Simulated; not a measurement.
## Run report: CH4FIn, geometry relaxation

The run: geometry relaxation of CH4FIn. Method and program: RKS PBE/def2-SVP.

The input holds or restrains some coordinates. It belongs to a series of runs on one base structure; here: pulled along the bonds that form and break, towards end B.

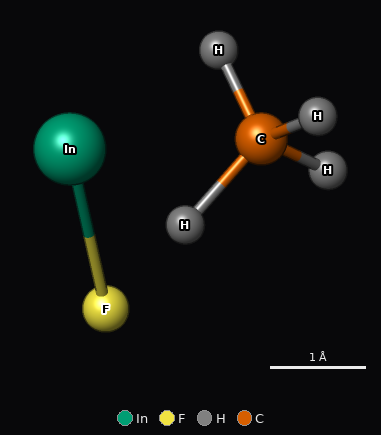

*The starting structure (ball-and-stick view, seen at a tilt). Sticks mark near contacts.*

**Input file**
```yaml
crystal:
  periodic: [false, false, false]
  atoms:
    - { symbol: In, position_ang: [-1.5115, -1.2399, -0.9995] }
    - { symbol: F, position_ang: [0.8463, -1.2886, -1.077] }
    - { symbol: H, position_ang: [0.4976, -0.39, -0.3181] }
    - { symbol: C, position_ang: [0.1067, 0.4987, 0.4115] }
    - { symbol: H, position_ang: [-0.5558, 0.1873, 1.2311] }
    - { symbol: H, position_ang: [1.0003, 0.9114, 0.8757] }
    - { symbol: H, position_ang: [-0.3837, 1.3212, -0.1236] }
basis:
  gaussian: { orbitals: def2-SVP }
hamiltonian:
  xc: pbe
relax:
  f_tol: 0.15
  max_steps: 25
  restrain:
    - { distance: [2, 1], at: 0.88, k: 30.0 }
    - { distance: [0, 1], at: 3.29, k: 30.0 }
    - { distance: [0, 2], at: 3.03, k: 30.0 }
```

Machine: 2 threads of Intel Xeon @ 2.50GHz (Skylake/Cascade Lake), 64 GiB of memory available, shared host.

Run as:
```bash
dft run input.yaml --threads 2 --pin off --max-ram 3072MiB --backend cpu --events-out ev --progress --plain --runs-dir out
```

**What the program printed**
```
The last accepted step is kept in [file] (removed where the run ends without a failure and the disk answers)
Engine: dft, x86_64-unknown-linux-gnu
Functional definition: PBE
  parameter kappa = 0.804
  parameter beta = 0.06672455060314922
  exchange = pbe_x(kappa = kappa, mu = beta*pi^2/3)
  correlation = pbe_c(beta = beta)
854 factors; their error is unknown
mean field evaluation 1: about -8976.4724 eV, gradient 6.4e1 eV
mean field evaluation 2: about -8769.6863 eV, gradient 2.5e2 eV
mean field evaluation 4: about -8985.6846 eV, gradient 1.3e1 eV
mean field evaluation 8: about -8985.9848 eV, gradient 4.8e-2 eV
mean field evaluation 16: about -8985.9641 eV, gradient 2.2e-5 eV
mean field -8985.96408078 eV, -330.2280890636 hartree, gradient 2.2e-5 eV, S^2 0.000000; 0 other end points of the search recorded, 0 dependent functions left out
the calculation of the forces begins
reference -8985.96411866 eV, -330.2280904554 hartree; 20, 20 occupied and 54, 54 virtual orbitals, 854 factors
relax step   1: F+E_penalty+E_count = -8985.96408078 eV  Δ(F+E_penalty+E_count) = +0.000e0 eV  max|allowed force component| = 2.151e0 eV/Å  E_restraint = 23.10535330 eV  max|allowed force component, restraints' pulls added| = 4.619e1 eV/Å  Δτ_max = 0.0000 Å  (27 SCF iters, accepted)
  distance H 2 - F 1 = 1.2268 Å
  distance In 0 - F 1 = 2.3596 Å
  distance In 0 - H 2 = 2.2854 Å
these checks for a lower state are left out or cut short: starts, cluster_reference, orbital_swaps, neighbouring_geometries, increment
854 factors; their error is unknown
mean field -8985.44608419 eV, -330.2090530399 hartree, gradient 1.3e-5 eV, S^2 0.000000; 0 other end points of the search recorded, 0 dependent functions left out
[... from here on the field's lines of each further geometry are left out, up to the last ...]
relax step   2: F+E_penalty+E_count = -8985.44608419 eV  Δ(F+E_penalty+E_count) = +5.180e-1 eV  max|allowed force component| = 2.004e0 eV/Å  E_restraint = 11.08150503 eV  max|allowed force component, restraints' pulls added| = 2.998e1 eV/Å  Δτ_max = 0.1950 Å  (35 SCF iters, accepted)
relax step   3: F+E_penalty+E_count = -8984.81218994 eV  Δ(F+E_penalty+E_count) = +6.339e-1 eV  max|allowed force component| = 1.904e0 eV/Å  E_restraint = 3.38767982 eV  max|allowed force component, restraints' pulls added| = 1.440e1 eV/Å  Δτ_max = 0.1928 Å  (34 SCF iters, accepted)
relax step   4: F+E_penalty+E_count = -8984.47420470 eV  Δ(F+E_penalty+E_count) = +3.380e-1 eV  max|allowed force component| = 1.659e0 eV/Å  E_restraint = 0.17003752 eV  max|allowed force component, restraints' pulls added| = 1.814e0 eV/Å  Δτ_max = 0.1967 Å  (34 SCF iters, accepted)
relax step   5: F+E_penalty+E_count = -8985.00438627 eV  Δ(F+E_penalty+E_count) = -5.302e-1 eV  max|allowed force component| = 1.510e0 eV/Å  E_restraint = 0.11165778 eV  max|allowed force component, restraints' pulls added| = 1.602e0 eV/Å  Δτ_max = 0.1999 Å  (33 SCF iters, accepted)
relax step   6: F+E_penalty+E_count = -8985.32380921 eV  Δ(F+E_penalty+E_count) = -3.194e-1 eV  max|allowed force component| = 1.530e0 eV/Å  E_restraint = 0.04407042 eV  max|allowed force component, restraints' pulls added| = 1.530e0 eV/Å  Δτ_max = 0.1999 Å  (32 SCF iters, accepted)
relax step   7: F+E_penalty+E_count = -8985.20043308 eV  Δ(F+E_penalty+E_count) = +1.234e-1 eV  max|allowed force component| = 2.340e0 eV/Å  E_restraint = 0.02576644 eV  max|allowed force component, restraints' pulls added| = 2.340e0 eV/Å  Δτ_max = 0.1939 Å  (31 SCF iters, rejected (line search))
relax step   8: F+E_penalty+E_count = -8985.43401811 eV  Δ(F+E_penalty+E_count) = -1.102e-1 eV  max|allowed force component| = 9.100e-1 eV/Å  E_restraint = 0.03755170 eV  max|allowed force component, restraints' pulls added| = 2.651e-1 eV/Å  Δτ_max = 0.0945 Å  (27 SCF iters, accepted)
relax step   9: F+E_penalty+E_count = -8985.45643421 eV  Δ(F+E_penalty+E_count) = -2.242e-2 eV  max|allowed force component| = 8.902e-1 eV/Å  E_restraint = 0.03336855 eV  max|allowed force component, restraints' pulls added| = 2.462e-1 eV/Å  Δτ_max = 0.1000 Å  (28 SCF iters, accepted)
relax step  10: F+E_penalty+E_count = -8985.47395268 eV  Δ(F+E_penalty+E_count) = -1.752e-2 eV  max|allowed force component| = 3.703e-1 eV/Å  E_restraint = 0.06170019 eV  max|allowed force component, restraints' pulls added| = 1.435e0 eV/Å  Δτ_max = 0.1490 Å  (33 SCF iters, rejected (line search))
relax step  11: F+E_penalty+E_count = -8985.46432802 eV  Δ(F+E_penalty+E_count) = -7.894e-3 eV  max|allowed force component| = 8.798e-1 eV/Å  E_restraint = 0.03103046 eV  max|allowed force component, restraints' pulls added| = 2.044e-1 eV/Å  Δτ_max = 0.0745 Å  (26 SCF iters, accepted)
relax step  12: F+E_penalty+E_count = -8985.47637657 eV  Δ(F+E_penalty+E_count) = -1.205e-2 eV  max|allowed force component| = 6.401e-1 eV/Å  E_restraint = 0.03533333 eV  max|allowed force component, restraints' pulls added| = 3.737e-1 eV/Å  Δτ_max = 0.0721 Å  (28 SCF iters, accepted)
relax step  13: F+E_penalty+E_count = -8985.47911338 eV  Δ(F+E_penalty+E_count) = -2.737e-3 eV  max|allowed force component| = 7.944e-1 eV/Å  E_restraint = 0.02924934 eV  max|allowed force component, restraints' pulls added| = 1.509e-1 eV/Å  Δτ_max = 0.1123 Å  (27 SCF iters, accepted)
relax step  14: F+E_penalty+E_count = -8985.47167926 eV  Δ(F+E_penalty+E_count) = +7.434e-3 eV  max|allowed force component| = 8.868e-1 eV/Å  E_restraint = 0.02403437 eV  max|allowed force component, restraints' pulls added| = 4.510e-1 eV/Å  Δτ_max = 0.1646 Å  (27 SCF iters, rejected (line search))
relax step  15: F+E_penalty+E_count = -8985.48332242 eV  Δ(F+E_penalty+E_count) = -4.209e-3 eV  max|allowed force component| = 8.394e-1 eV/Å  E_restraint = 0.02726071 eV  max|allowed force component, restraints' pulls added| = 7.849e-2 eV/Å  Δτ_max = 0.0822 Å  (26 SCF iters, accepted)
relax step  16: F+E_penalty+E_count = -8985.48635017 eV  Δ(F+E_penalty+E_count) = -3.028e-3 eV  max|allowed force component| = 8.530e-1 eV/Å  E_restraint = 0.02553507 eV  max|allowed force component, restraints' pulls added| = 1.077e-1 eV/Å  Δτ_max = 0.0822 Å  (26 SCF iters, accepted)
relax step  17: F+E_penalty+E_count = -8985.49148362 eV  Δ(F+E_penalty+E_count) = -5.133e-3 eV  max|allowed force component| = 7.891e-1 eV/Å  E_restraint = 0.02733429 eV  max|allowed force component, restraints' pulls added| = 2.095e-1 eV/Å  Δτ_max = 0.1241 Å  (26 SCF iters, accepted)
the calculation of the forces begins
reference -8985.49645838 eV, -330.2109042572 hartree; 20, 20 occupied and 54, 54 virtual orbitals, 854 factors
relax step  18: F+E_penalty+E_count = -8985.49642480 eV  Δ(F+E_penalty+E_count) = -4.941e-3 eV  max|allowed force component| = 8.615e-1 eV/Å  E_restraint = 0.02560486 eV  max|allowed force component, restraints' pulls added| = 2.894e-2 eV/Å  Δτ_max = 0.0990 Å  (26 SCF iters, accepted)
  distance H 2 - F 1 = 0.9208 Å
  distance In 0 - F 1 = 3.2843 Å
  distance In 0 - H 2 = 3.0269 Å
854 factors; their error is unknown
mean field evaluation 160: about -8985.4964 eV, gradient 9.9e-6 eV
```

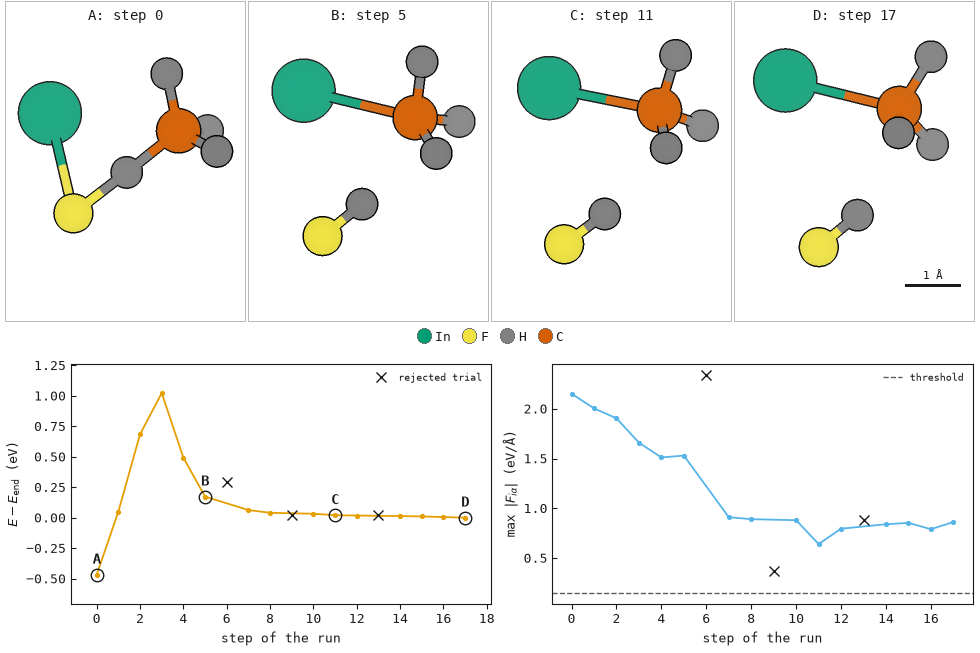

*Frames of the restrained relaxation (ball-and-stick view, seen at a tilt) above the curves, on which the letters mark them (the first geometry is step 0 here and step 1 in the log).*

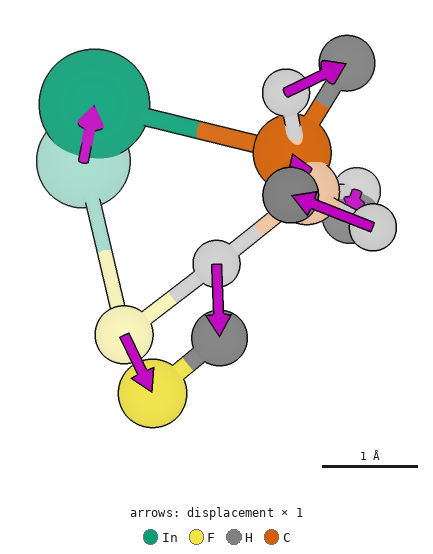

*Start (faint) and end (solid) with the displacements as pink arrows, at true length (ball-and-stick view, seen at a tilt). The two geometries are laid on each other by the best rigid fit.*

H6 moves most after the best rigid fit: 0.93 Å. Largest moves by element: H 0.93 Å, In 0.69 Å, F 0.69 Å, C 0.47 Å. Distances before and after: In1–F2 2.360 → 3.284 Å, H3–C4 1.214 → 2.110 Å, In1–C4 2.763 → 2.326 Å, F2–H3 1.227 → 0.921 Å. New bonds form: F2–H3 (1.23 → 0.92 Å). Bonds break: H3–C4 (1.21 → 2.11 Å). Over 17 geometry steps the energy rises by 0.468 eV. The largest force component goes from 2.2 to 0.86 eV/Å. The line search rejected the trial steps at points 6, 9, 13 (counted from 0) and went back. (Atoms are counted from 1 in the order of the input.)

```
mean field -8985.49642480 eV, -330.2109030230 hartree, gradient 1.3e-5 eV, S^2 0.000000; 1 other end points of the search recorded, 0 dependent functions left out
the calculation of the forces begins
reference -8985.49645838 eV, -330.2109042572 hartree; 20, 20 occupied and 54, 54 virtual orbitals, 854 factors
Total energy: -8985.49645838 eV, -330.2109042572 hartree
Atom 0 at    -1.733856    -1.185318    -0.532107 Å, force     0.268602     0.031054    -0.039913 eV/Å
Atom 1 at     1.445064    -0.987402    -1.333174 Å, force     0.199499    -0.823070    -0.820077 eV/Å
Atom 2 at     1.178619    -0.377633    -0.696734 Å, force    -0.464770     0.790220     0.861533 eV/Å
Atom 3 at    -0.381278     0.410588     0.485614 Å, force     0.028935    -0.010102     0.015677 eV/Å
Atom 4 at    -0.962095     0.893737     1.301753 Å, force    -0.020257     0.022297     0.001297 eV/Å
Atom 5 at     0.537660     0.016226     0.983762 Å, force    -0.023472    -0.006061    -0.026965 eV/Å
Atom 6 at    -0.084212     1.229902    -0.209014 Å, force     0.011463    -0.004338     0.008448 eV/Å
Dipole moment:    -0.218478     0.150711     0.206566 e Å
```

**Trajectory as extended XYZ (Å, eV, eV/Å), 14 of the 18 frames kept, from step=1 to step=18**
```
7
Properties=species:S:1:pos:R:3:forces:R:3 step=1 energy=-8985.96408
In   -1.5115   -1.2399   -0.9995    1.3346  -0.0132  -0.0386
F     0.8463   -1.2886   -1.0770   -0.5755  -2.1514  -1.7763
H     0.4976   -0.3900   -0.3181   -0.0384   1.2851   1.1042
C     0.1067    0.4987    0.4115   -0.8091   0.2021   0.1090
H    -0.5558    0.1873    1.2311   -0.3043  -0.0289   0.4851
H     1.0003    0.9114    0.8757    0.6503   0.2083   0.2819
H    -0.3837    1.3212   -0.1236   -0.2576   0.4979  -0.1653
7
Properties=species:S:1:pos:R:3:forces:R:3 step=2 energy=-8985.44608
In   -1.7024   -1.2716   -1.0232    2.0037   0.2859   0.2068
F     0.9451   -1.2628   -1.0568   -0.7190  -1.8234  -1.5015
H     0.5903   -0.3866   -0.3166   -0.5245   0.7042   0.6243
C     0.1064    0.4978    0.4104   -0.8244   0.2078   0.1028
H    -0.5572    0.1866    1.2333   -0.2352  -0.0255   0.4146
H     1.0027    0.9131    0.8776    0.5006   0.2220   0.2834
H    -0.3850    1.3235   -0.1247   -0.2011   0.4290  -0.1303
7
Properties=species:S:1:pos:R:3:forces:R:3 step=4 energy=-8984.47421
In   -2.0519   -1.2335   -0.9856    1.6078   0.5643   0.4438
F     1.2412   -1.1824   -0.9882    0.7993  -1.6590  -1.3816
H     0.8335   -0.4937   -0.4117   -0.9880   0.6275   0.5504
C     0.0339    0.4761    0.3874   -1.4749   0.5894   0.4844
H    -0.6025    0.2114    1.2672   -0.0180   0.1846   0.0170
H     0.9773    0.8628    0.8421    0.1169  -0.3203  -0.2466
H    -0.4315    1.3594   -0.1110   -0.0429   0.0134   0.1325
7
Properties=species:S:1:pos:R:3:forces:R:3 step=5 energy=-8985.00439
In   -1.9561   -1.1076   -0.8822    1.5103   0.5812   0.4555
F     1.3524   -1.2109   -1.0075    0.5544  -0.9036  -0.7681
H     0.9662   -0.5276   -0.4531   -0.8604   0.2889   0.3055
C    -0.1358    0.4423    0.3630   -0.0701   0.1959   0.1254
H    -0.6562    0.2908    1.3204   -0.3703   0.0542   0.4285
H     0.9134    0.7149    0.7237   -0.4627  -0.5321  -0.4743
H    -0.4839    1.3983   -0.0641   -0.3011   0.3155  -0.0725
7
Properties=species:S:1:pos:R:3:forces:R:3 step=6 energy=-8985.32381
In   -1.8501   -1.0421   -0.8216    1.0868   0.4366   0.3425
F     1.4329   -1.2642   -1.0595    0.5604  -1.1876  -0.9887
H     1.1046   -0.5905   -0.5137   -0.9537   0.9389   0.8078
C    -0.2520    0.4538    0.3789   -1.5296   0.2444   0.1019
H    -0.7136    0.3902    1.4069    0.0330   0.0334  -0.3416
H     0.8049    0.5815    0.6217    0.9118  -0.2076   0.0145
H    -0.5269    1.4714   -0.0126   -0.1087  -0.2580   0.0636
7
Properties=species:S:1:pos:R:3:forces:R:3 step=8 energy=-8985.43402
In   -1.7936   -0.9845   -0.7725    0.6209   0.0841   0.0576
F     1.4647   -1.2939   -1.0925    0.3032  -0.9100  -0.7671
H     1.1872   -0.6126   -0.5278   -0.7001   0.7758   0.6648
C    -0.3281    0.4571    0.3833    0.2489   0.1972   0.0595
H    -0.7431    0.4277    1.4095   -0.1930  -0.0484   0.2651
H     0.7756    0.5296    0.5891   -0.1237  -0.2271  -0.1465
H    -0.5629    1.4767    0.0111   -0.1564   0.1284  -0.1333
7
Properties=species:S:1:pos:R:3:forces:R:3 step=9 energy=-8985.45643
In   -1.7679   -1.0026   -0.7442    0.4822   0.0235   0.0265
F     1.4852   -1.2987   -1.1156    0.2305  -0.8902  -0.6957
H     1.2167   -0.5815   -0.5959   -0.6051   0.7939   0.6462
C    -0.3578    0.4643    0.4137    0.1865   0.2462   0.0070
H    -0.7965    0.4989    1.4348   -0.0793  -0.0434   0.1078
H     0.7462    0.4383    0.6171   -0.1383  -0.1375  -0.0335
H    -0.5260    1.4814   -0.0098   -0.0765   0.0075  -0.0583
7
Properties=species:S:1:pos:R:3:forces:R:3 step=10 energy=-8985.47395 accepted=F
In   -1.7293   -1.0424   -0.6898    0.3703   0.0341  -0.0327
F     1.5075   -1.2572   -1.2569   -0.1726  -0.0264   0.0355
H     1.2680   -0.6496   -0.5755   -0.2137   0.0481  -0.0261
C    -0.3881    0.4990    0.4428    0.0481   0.2039   0.0897
H    -0.8788    0.5880    1.4480    0.1425  -0.0152  -0.1741
H     0.7038    0.3539    0.6732   -0.2380   0.0627   0.0053
H    -0.4833    1.5085   -0.0416    0.0634  -0.3073   0.1025
7
Properties=species:S:1:pos:R:3:forces:R:3 step=11 energy=-8985.46433
In   -1.7550   -1.0244   -0.7152    0.4417   0.0185   0.0135
F     1.4911   -1.2841   -1.1574    0.1998  -0.8798  -0.6965
H     1.2298   -0.5733   -0.6275   -0.5698   0.8230   0.6843
C    -0.3674    0.4687    0.4301    0.1654   0.2044   0.0149
H    -0.8406    0.5481    1.4353   -0.0472  -0.0214   0.0441
H     0.7261    0.3890    0.6693   -0.1377  -0.1171  -0.0350
H    -0.4840    1.4760   -0.0346   -0.0521  -0.0275  -0.0253
7
Properties=species:S:1:pos:R:3:forces:R:3 step=13 energy=-8985.47911
In   -1.7317   -1.0787   -0.6480    0.3466   0.0207  -0.0191
F     1.4955   -1.2171   -1.2423    0.1324  -0.7944  -0.6772
H     1.2449   -0.5426   -0.6636   -0.4751   0.7889   0.7032
C    -0.3870    0.4753    0.4565    0.0687   0.1044   0.0357
H    -0.9147    0.6631    1.4239    0.0480   0.0002  -0.0905
H     0.6677    0.2500    0.7641   -0.1335   0.0098  -0.0230
H    -0.3746    1.4501   -0.0905    0.0130  -0.1295   0.0708
7
Properties=species:S:1:pos:R:3:forces:R:3 step=14 energy=-8985.47168 accepted=F
In   -1.7269   -1.1317   -0.5856    0.2894   0.0190  -0.0479
F     1.4798   -1.1139   -1.3146    0.1627  -0.8500  -0.8391
H     1.2354   -0.4994   -0.6750   -0.4780   0.8540   0.8868
C    -0.3912    0.4528    0.4715    0.1285   0.4129   0.2025
H    -0.9687    0.7742    1.3895    0.2841  -0.1130  -0.4073
H     0.6173    0.1350    0.8706   -0.3437   0.1282  -0.1152
H    -0.2458    1.3832   -0.1563   -0.0430  -0.4510   0.3201
7
Properties=species:S:1:pos:R:3:forces:R:3 step=15 energy=-8985.48332
In   -1.7312   -1.1054   -0.6175    0.3262   0.0227  -0.0288
F     1.4877   -1.1692   -1.2664    0.1599  -0.8394  -0.7384
H     1.2334   -0.5088   -0.6755   -0.4870   0.8311   0.7714
C    -0.3866    0.4633    0.4621    0.0296   0.0679   0.0341
H    -0.9357    0.7156    1.4007    0.0276  -0.0022  -0.0570
H     0.6401    0.1915    0.8148   -0.0669  -0.0016  -0.0163
H    -0.3079    1.4131   -0.1181    0.0106  -0.0785   0.0349
7
Properties=species:S:1:pos:R:3:forces:R:3 step=17 energy=-8985.49148
In   -1.7304   -1.1656   -0.5523    0.2818   0.0357  -0.0431
F     1.4617   -1.0405   -1.3306    0.1449  -0.7423  -0.7404
H     1.2042   -0.4333   -0.6855   -0.4369   0.7292   0.7891
C    -0.3858    0.4308    0.4793    0.0480   0.1989   0.0856
H    -0.9723    0.8454    1.3409    0.1503  -0.0776  -0.1972
H     0.5710    0.0613    0.9356   -0.1494   0.0656  -0.0589
H    -0.1485    1.3020   -0.1873   -0.0386  -0.2095   0.1649
7
Properties=species:S:1:pos:R:3:forces:R:3 step=18 energy=-8985.49642
In   -1.7339   -1.1853   -0.5321    0.2686   0.0311  -0.0399
F     1.4451   -0.9874   -1.3332    0.1995  -0.8231  -0.8201
H     1.1786   -0.3776   -0.6967   -0.4648   0.7902   0.8615
C    -0.3813    0.4106    0.4856    0.0289  -0.0101   0.0157
H    -0.9621    0.8937    1.3018   -0.0203   0.0223   0.0013
H     0.5377    0.0162    0.9838   -0.0235  -0.0061  -0.0270
H    -0.0842    1.2299   -0.2090    0.0115  -0.0043   0.0084
```

**Key numbers**

```tsv
quantity	value
outcome	converged under the restraints of the input
total energy	−8985.4965 eV
mean-field energy	−8985.4965 eV
largest force (length of the vector) at the end, held atoms and coordinates included	1.258 eV/Å
wall time	29 s (CPU time 53 s)
peak memory	0.16 GiB
```
